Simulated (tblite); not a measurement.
# Geometry relaxation, with input and output: C2H12BNSi2

- system: C2H12BNSi2
- method: GFN2-xTB geometry optimisation, gas phase (tblite 0.8.0)

It belongs to a series of runs on one base structure; here: H on Si replaced by BH2.

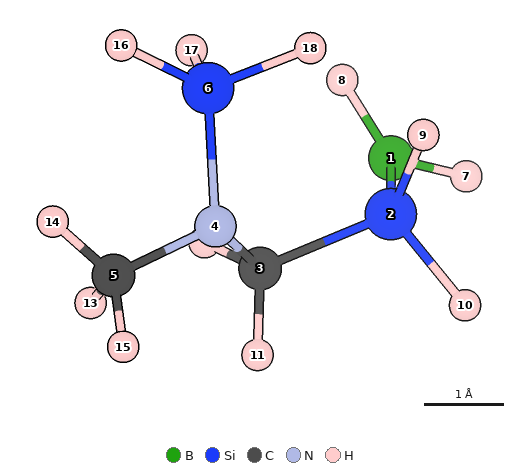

*The structure as given in the input (ball-and-stick view, seen at a tilt; atoms are numbered from 1 in the order of the input).*

Bond lengths as drawn: B–H 1.17 to 1.19 Å, B–Si 1.96 Å, C–H 1.11 to 1.12 Å, C–N 1.45 to 1.48 Å, C–Si 1.84 Å, H–Si 1.46 to 1.50 Å and N–Si 1.77 Å.

## Input
```
{"job": {"kind": "relax", "xc": "GFN2-xTB", "basis": "xTB"}, "charge": 0, "multiplicity": 1}
B      2.761700    -0.196700    -0.963000
Si     1.676700     0.123800     0.634000
C      0.112600    -0.821200     0.438200
N     -1.064600     0.046900     0.652000
C     -2.218600    -0.817900     0.473500
Si    -1.021500     1.386300    -0.508300
H      3.901200    -0.382100    -0.763600
H      2.368000     0.339600    -1.943900
H      1.479500     1.554700     0.866200
H      2.367800    -0.473100     1.829400
H      0.013300    -1.691400     1.116800
H      0.010000    -1.175000    -0.619900
H     -1.879300    -1.694600    -0.112200
H     -3.053700    -0.323000    -0.060100
H     -2.510300    -1.205000     1.475200
H     -2.378700     1.867000    -0.846800
H     -0.372400     1.027600    -1.788100
H     -0.200700     2.440300     0.109100
```

The first line tells a small driver script what to run in tblite; the rest is the geometry in Å.

Launch command:
```bash
OMP_NUM_THREADS=1 python <driver script> task.json out
```

## Log
```
step      E/eV     max force
  0    -488.73658    2.218
  1    -488.91408    1.125
  2    -489.06062    0.865
  3    -489.15353    0.909
  4    -489.26342    0.712
  5    -489.33657    0.516
  6    -489.38354    0.542
  7    -489.42337    0.532
  8    -489.45538    0.457
  9    -489.48346    0.486
 10    -489.50785    0.414
 11    -489.52838    0.334
 12    -489.54523    0.360
 13    -489.55832    0.258
 14    -489.56773    0.295
 15    -489.57653    0.263
 16    -489.58796    0.343
 17    -489.60216    0.375
 18    -489.61523    0.233
 19    -489.62419    0.209
 20    -489.63048    0.177
 21    -489.63525    0.145
 22    -489.63850    0.118
 23    -489.64061    0.085
 24    -489.64209    0.090
 25    -489.64353    0.108
 26    -489.64499    0.094
 27    -489.64616    0.087
 28    -489.64704    0.070
 29    -489.64781    0.063
 30    -489.64856    0.056
 31    -489.64931    0.071
 32    -489.65009    0.070
 33    -489.65094    0.088
 34    -489.65186    0.082
 35    -489.65280    0.080
 36    -489.65375    0.083
 37    -489.65474    0.078
 38    -489.65573    0.084
 39    -489.65667    0.082
 40    -489.65750    0.058
 41    -489.65832    0.067
 42    -489.65932    0.080
 43    -489.66068    0.110
 44    -489.66236    0.126
 45    -489.66423    0.121
 46    -489.66630    0.145
 47    -489.66891    0.152
 48    -489.67227    0.157
 49    -489.67567    0.200
 50    -489.67813    0.170
 51    -489.68073    0.108
 52    -489.68248    0.118
 53    -489.68445    0.136
 54    -489.68752    0.137
 55    -489.69022    0.114
 56    -489.69239    0.113
 57    -489.69408    0.090
 58    -489.69577    0.099
 59    -489.69795    0.126
 60    -489.69976    0.169
 61    -489.70207    0.147
 62    -489.70410    0.103
 63    -489.70700    0.135
 64    -489.70874    0.126
 65    -489.71128    0.105
 66    -489.71305    0.127
 67    -489.71485    0.120
 68    -489.71656    0.111
 69    -489.71849    0.112
 70    -489.72033    0.125
 71    -489.72201    0.152
 72    -489.72354    0.116
 73    -489.72478    0.072
 74    -489.72559    0.073
 75    -489.72663    0.093
 76    -489.72797    0.110
 77    -489.72989    0.099
 78    -489.73205    0.085
 79    -489.73400    0.117
 80    -489.73539    0.100
 81    -489.73670    0.100
 82    -489.73814    0.080
 83    -489.74027    0.121
 84    -489.74157    0.085
 85    -489.74296    0.088
 86    -489.74418    0.077
 87    -489.74526    0.063
 88    -489.74611    0.062
 89    -489.74680    0.073
 90    -489.74754    0.081
 91    -489.74840    0.087
 92    -489.74919    0.096
 93    -489.74988    0.052
 94    -489.75037    0.046
 95    -489.75087    0.060
 96    -489.75149    0.071
 97    -489.75231    0.078
 98    -489.75328    0.088
 99    -489.75465    0.125
100    -489.75609    0.198
101    -489.75915    0.211
102    -489.76300    0.256
103    -489.76921    0.177
104    -489.77179    0.186
105    -489.76638    0.500
106    -489.77447    0.328
107    -489.77480    0.233
108    -489.77759    0.056
109    -489.77826    0.108
110    -489.77890    0.086
111    -489.78036    0.073
112    -489.78102    0.065
113    -489.78218    0.066
114    -489.78327    0.084
115    -489.78433    0.137
116    -489.78545    0.125
117    -489.78686    0.086
118    -489.78810    0.085
119    -489.78887    0.084
120    -489.79037    0.082
121    -489.79142    0.101
122    -489.79232    0.079
123    -489.79294    0.075
124    -489.79351    0.055
125    -489.79395    0.083
126    -489.79473    0.048
127    -489.79565    0.045
128    -489.79671    0.061
129    -489.79736    0.066
130    -489.79792    0.063
131    -489.79834    0.043
132    -489.79858    0.037
133    -489.79884    0.042
134    -489.79917    0.053
135    -489.79971    0.056
136    -489.80021    0.059
137    -489.80070    0.057
138    -489.80130    0.057
139    -489.80238    0.084
140    -489.80427    0.223
141    -489.80721    0.286
142    -489.81009    0.205
143    -489.81247    0.220
144    -489.78032    0.785
145    -489.82334    0.200
146    -489.82873    0.192
147    -489.83682    0.279
148    -489.85898    0.369
149    -489.87768    0.511
150    -489.89523    0.381
151    -489.91618    0.330
152    -489.92936    0.241
153    -489.94009    0.210
154    -489.95017    0.186
155    -489.95954    0.193
156    -489.96446    0.139
157    -489.96778    0.125
158    -489.97019    0.103
159    -489.97205    0.082
160    -489.97396    0.084
161    -489.97596    0.102
162    -489.97784    0.084
163    -489.97959    0.095
164    -489.98146    0.105
165    -489.98357    0.118
166    -489.98578    0.143
167    -489.98774    0.127
168    -489.98954    0.107
169    -489.99119    0.071
170    -489.99245    0.097
171    -489.99337    0.101
172    -489.99422    0.077
173    -489.99516    0.084
174    -489.99583    0.052
175    -489.99635    0.064
176    -489.99678    0.064
177    -489.99718    0.054
178    -489.99752    0.057
179    -489.99779    0.046
180    -489.99801    0.032
181    -489.99820    0.033
182    -489.99836    0.025
183    -489.99849    0.020
184    -489.99861    0.022
185    -489.99872    0.022
186    -489.99891    0.025
187    -489.99911    0.024
188    -489.99928    0.030
189    -489.99943    0.029
190    -489.99959    0.026
191    -489.99976    0.022
192    -489.99995    0.030
193    -490.00014    0.041
194    -490.00036    0.042
195    -490.00060    0.032
196    -490.00080    0.032
197    -490.00092    0.023
198    -490.00100    0.020
199    -490.00108    0.016
200    -490.00117    0.028
201    -490.00129    0.034
202    -490.00144    0.033
203    -490.00169    0.043
204    -490.00214    0.054
205    -490.00294    0.069
206    -490.00416    0.078
207    -490.00566    0.079
208    -490.00715    0.072
209    -490.00837    0.078
210    -490.00923    0.059
211    -490.00973    0.069
212    -490.01015    0.042
213    -490.01042    0.040
214    -490.01065    0.030
215    -490.01082    0.023
216    -490.01102    0.026
217    -490.01117    0.026
218    -490.01130    0.025
219    -490.01142    0.023
220    -490.01153    0.021
221    -490.01163    0.022
222    -490.01172    0.020
223    -490.01181    0.023
224    -490.01189    0.024
225    -490.01197    0.015
226    -490.01203    0.014
227    -490.01206    0.013
228    -490.01209    0.014
229    -490.01213    0.016
230    -490.01219    0.014
231    -490.01224    0.014
232    -490.01229    0.013
233    -490.01233    0.012
234    -490.01236    0.015
235    -490.01241    0.019
236    -490.01248    0.022
237    -490.01261    0.025
238    -490.01279    0.025
239    -490.01300    0.036
240    -490.01323    0.043
241    -490.01349    0.043
242    -490.01372    0.035
243    -490.01387    0.025
244    -490.01394    0.018
245    -490.01398    0.013
246    -490.01400    0.012
247    -490.01403    0.010
248    -490.01405    0.009
```

## Trajectory as extended XYZ (Å, eV, eV/Å), 6 of the 249 frames kept, from step=0 to step=248
```
18
Properties=species:S:1:pos:R:3:forces:R:3 step=0 energy=-488.73658
B     2.7617   -0.1967   -0.9630    0.1190   1.3210   0.2130
Si    1.6767    0.1238    0.6340    2.1480  -0.2830   0.4730
C     0.1126   -0.8212    0.4382   -1.7450  -0.3160  -0.1170
N    -1.0646    0.0469    0.6520    0.0510   0.2160  -1.5270
C    -2.2186   -0.8179    0.4735   -0.2690  -0.4430   0.3430
Si   -1.0215    1.3863   -0.5083   -0.1770   0.2390   0.3450
H     3.9012   -0.3821   -0.7636   -0.1010  -0.3250  -0.5050
H     2.3680    0.3396   -1.9439    0.3620  -0.5920  -0.0340
H     1.4795    1.5547    0.8662    0.2040  -0.0800   0.3010
H     2.3678   -0.4731    1.8294   -0.2930   0.3390  -0.0440
H     0.0133   -1.6914    1.1168    0.1450   0.3620  -0.2990
H     0.0100   -1.1750   -0.6199    0.3830  -0.3400   0.6250
H    -1.8793   -1.6946   -0.1122   -0.6660   0.2150  -0.0140
H    -3.0537   -0.3230   -0.0601    0.3400  -0.3670   0.6350
H    -2.5103   -1.2050    1.4752   -0.2010   0.2850  -0.5700
H    -2.3787    1.8670   -0.8468    0.2740  -0.1970   0.2270
H    -0.3724    1.0276   -1.7881   -0.1430  -0.0070   0.0720
H    -0.2007    2.4403    0.1091   -0.4340  -0.0280  -0.1240
18
Properties=species:S:1:pos:R:3:forces:R:3 step=50 energy=-489.67813
B     2.8290    0.1148   -0.9870   -0.0940   0.0010   0.0350
Si    1.8282    0.0670    0.6941   -0.0580  -0.0610   0.1480
C     0.1188   -0.8170    0.5920   -0.0330  -0.0600  -0.0140
N    -1.0550   -0.0435    0.2439    0.0140  -0.0350   0.0090
C    -2.2710   -0.8191    0.3718    0.0510   0.0080   0.0270
Si   -1.0340    1.3710   -0.7296   -0.0060  -0.0230  -0.0210
H     3.8504   -0.4527   -1.0542    0.0050   0.0270  -0.0860
H     2.4540    0.6685   -1.9466    0.0210   0.0070   0.0130
H     1.5820    1.3465    1.3792    0.0700   0.0130   0.0090
H     2.5146   -0.7609    1.7252   -0.0520   0.0810  -0.0290
H    -0.0594   -1.2828    1.5726   -0.0380   0.0860  -0.0360
H     0.2281   -1.6640   -0.1069   -0.0550  -0.0200  -0.0520
H    -2.3278   -1.6345   -0.3645    0.0470   0.0590   0.0410
H    -3.1405   -0.1745    0.2411    0.1020  -0.0870   0.0150
H    -2.3119   -1.2683    1.3703   -0.0310   0.0290  -0.0320
H    -2.4351    1.7570   -0.8828   -0.0460   0.0120   0.0050
H    -0.4767    1.1538   -2.0749    0.0420   0.0190  -0.0360
H    -0.3024    2.4452   -0.0552    0.0620  -0.0540   0.0040
18
Properties=species:S:1:pos:R:3:forces:R:3 step=99 energy=-489.75465
B     2.5661    0.3109   -0.9594    0.0010  -0.0010  -0.0420
Si    1.8399    0.0567    0.8378    0.0170   0.0830  -0.0080
C     0.1291   -0.8112    0.7264   -0.0320   0.0060  -0.0050
N    -0.9990   -0.0563    0.2311   -0.0310   0.0180  -0.0550
C    -2.2175   -0.8286    0.3082   -0.0180   0.0240   0.0400
Si   -0.9189    1.2602   -0.8648    0.0240   0.0440   0.0020
H     3.1743   -0.5401   -1.4879   -0.0260   0.0000   0.0010
H     2.4057    1.2903   -1.5797    0.0390   0.0010   0.0470
H     1.6598    1.2248    1.7213    0.0250  -0.0150  -0.0230
H     2.6074   -0.8932    1.6767   -0.0050  -0.0020   0.0250
H    -0.1255   -1.1725    1.7314   -0.0120   0.0060  -0.0150
H     0.2642   -1.7137    0.1098   -0.0130  -0.0770  -0.0130
H    -2.1573   -1.7477   -0.2902    0.0010   0.0120   0.0590
H    -3.0613   -0.2437   -0.0455   -0.0020   0.0320  -0.0630
H    -2.4150   -1.0988    1.3491    0.0370  -0.1150   0.0340
H    -2.2587    1.8473   -0.8470   -0.0110   0.0080   0.0000
H    -0.5867    0.9289   -2.2633    0.0030  -0.0580  -0.0390
H     0.0848    2.1931   -0.3658    0.0040   0.0330   0.0550
18
Properties=species:S:1:pos:R:3:forces:R:3 step=149 energy=-489.87768
B     2.0901    0.8273   -0.8420    0.0080  -0.1790  -0.2890
Si    1.8764   -0.0055    0.9118   -0.0080  -0.0440   0.1260
C     0.1144   -0.7988    0.9144   -0.0370  -0.0810  -0.0410
N    -0.9423   -0.0961    0.2014   -0.0470  -0.0720  -0.0120
C    -2.1879   -0.8302    0.2720   -0.1530   0.0990   0.0630
Si   -0.7491    0.9829   -1.1052   -0.0320   0.0600  -0.0590
H     2.0207    0.0990   -1.7924    0.1470   0.4210   0.2490
H     2.6644    1.8548   -0.9791   -0.0460  -0.2360  -0.0470
H     1.9338    0.9630    2.0305   -0.1140  -0.0530   0.1060
H     2.7105   -1.1278    1.4382   -0.1140   0.1850  -0.1970
H    -0.2370   -0.9322    1.9426    0.0400   0.0140   0.0760
H     0.1810   -1.8167    0.4969    0.1300   0.0570   0.0280
H    -2.1274   -1.7793   -0.2857   -0.0790   0.1940   0.1120
H    -3.0013   -0.2214   -0.1299    0.1070  -0.1480  -0.0510
H    -2.4271   -1.0551    1.3171    0.0500  -0.0450  -0.0640
H    -1.8388    1.9771   -1.0569    0.1910  -0.1030   0.0740
H    -0.7184    0.4210   -2.4651   -0.0960  -0.0250  -0.0430
H     0.6293    1.5444   -0.8802    0.0530  -0.0420  -0.0310
18
Properties=species:S:1:pos:R:3:forces:R:3 step=198 energy=-490.00100
B     2.1367    0.9196   -0.8066   -0.0110  -0.0110   0.0120
Si    1.8134    0.0332    0.9087   -0.0020  -0.0040  -0.0020
C     0.1343   -0.9151    0.8129    0.0030   0.0120   0.0000
N    -0.9304   -0.2075    0.1166    0.0080   0.0110  -0.0050
C    -2.2349   -0.7836    0.3609    0.0020   0.0070  -0.0090
Si   -0.7498    0.8909   -1.1719    0.0020  -0.0060  -0.0050
H     2.4618    0.2681   -1.7359    0.0090  -0.0010  -0.0030
H     2.5334    2.0308   -0.8230    0.0080   0.0110   0.0030
H     1.6524    0.8937    2.1041   -0.0010  -0.0020   0.0090
H     2.7436   -1.0161    1.3780   -0.0070  -0.0090   0.0020
H    -0.2228   -1.1149    1.8282    0.0130  -0.0070   0.0010
H     0.2853   -1.8991    0.3484   -0.0020   0.0100  -0.0090
H    -2.2753   -1.8271    0.0299    0.0060  -0.0030   0.0060
H    -2.9994   -0.2247   -0.1735   -0.0070   0.0140   0.0060
H    -2.4628   -0.7557    1.4302    0.0040  -0.0080   0.0030
H    -1.5290    2.1055   -0.9045   -0.0070  -0.0070  -0.0100
H    -1.0913    0.3867   -2.5133   -0.0060  -0.0080   0.0010
H     0.7260    1.2215   -1.2010   -0.0120  -0.0010  -0.0010
18
Properties=species:S:1:pos:R:3:forces:R:3 step=248 energy=-490.01405
B     2.1246    1.0346   -0.7207    0.0030  -0.0030  -0.0060
Si    1.8109   -0.0132    0.9040   -0.0030   0.0070   0.0010
C     0.1380   -0.9637    0.7287   -0.0020  -0.0010   0.0000
N    -0.9291   -0.1721    0.1289   -0.0020   0.0020   0.0000
C    -2.2502   -0.6395    0.4878    0.0010   0.0000   0.0040
Si   -0.7303    0.7475   -1.2925    0.0040   0.0040  -0.0060
H     2.5665    0.4955   -1.6740   -0.0020   0.0020   0.0060
H     2.4070    2.1771   -0.6307   -0.0050  -0.0020   0.0000
H     1.6538    0.7194    2.1822    0.0010  -0.0020  -0.0060
H     2.7495   -1.0994    1.2623   -0.0040   0.0000  -0.0030
H    -0.2018   -1.2705    1.7209    0.0010  -0.0010   0.0020
H     0.2840   -1.8904    0.1587    0.0050  -0.0030   0.0010
H    -2.4294   -1.6592    0.1289   -0.0020   0.0000  -0.0010
H    -3.0074    0.0139    0.0598    0.0010   0.0000  -0.0040
H    -2.3584   -0.6364    1.5752   -0.0030  -0.0040   0.0080
H    -1.6786    1.8605   -1.2316    0.0030   0.0010  -0.0040
H    -0.8583    0.0673   -2.5949    0.0020   0.0040   0.0030
H     0.7005    1.2348   -1.2046    0.0000  -0.0040   0.0040
```

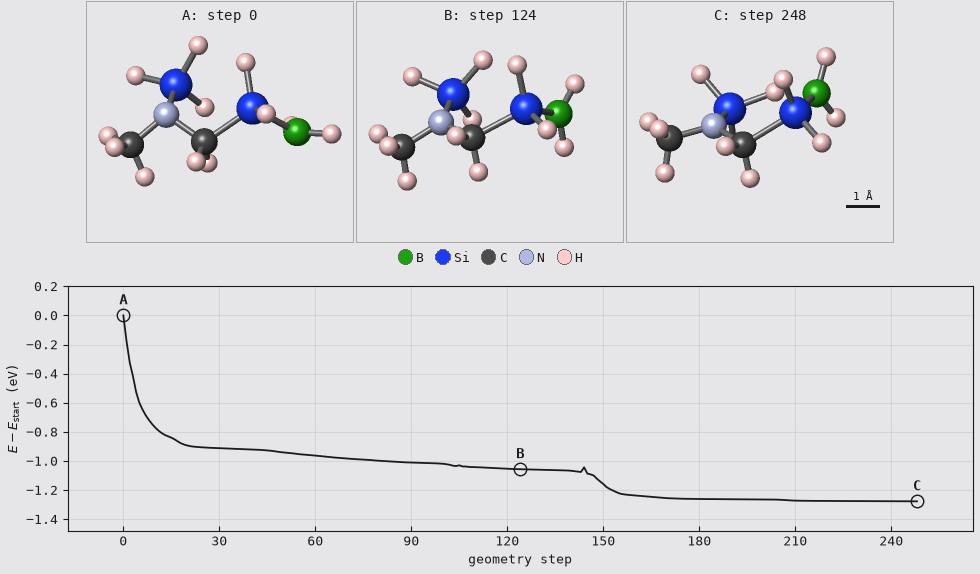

*Frames of the relaxation (ball-and-stick view, seen at a tilt) above the curves, on which the letters mark them (steps are counted from 0).*

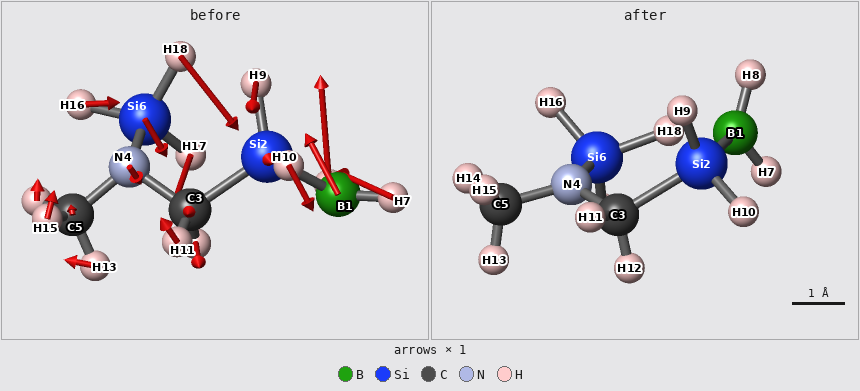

*Before (left) and after (right) the relaxation, at one scale (ball-and-stick view, seen at a tilt). The red arrows give the displacements, at true length.*

The atom that moves furthest after the best rigid fit is H8 (2.28 Å). By element the largest moves are H 2.28 Å, B 1.39 Å, Si 0.97 Å, N 0.57 Å, C 0.30 Å. Distances before and after: Si2–C3 1.838 → 1.932 Å, N4–Si6 1.773 → 1.705 Å, Si6–H18 1.472 → 1.514 Å, Si2–H10 1.504 → 1.480 Å. Among the angles that change: C3–N4–Si6 109.3° → 123.4°, C3–Si2–H9 113.9° → 103.3°, B1–Si2–H10 109.2° → 119.5°. After 248 geometry steps the energy has fallen by 1.277 eV. Largest force component: 2.1 eV/Å at the start, 0.008 eV/Å at the end. (Atoms are counted from 1 in the order of the input.)

## Key numbers

| quantity | value |
| --- | --- |
| outcome | converged |
| total energy | −490.0141 eV |
| hardware | 1 CPU thread, shared host |
| wall time | 5.9 s |
| peak memory | 0.18 GiB |

Hardware: one thread of Intel Xeon at 2.5 GHz. The machine was shared with other jobs.
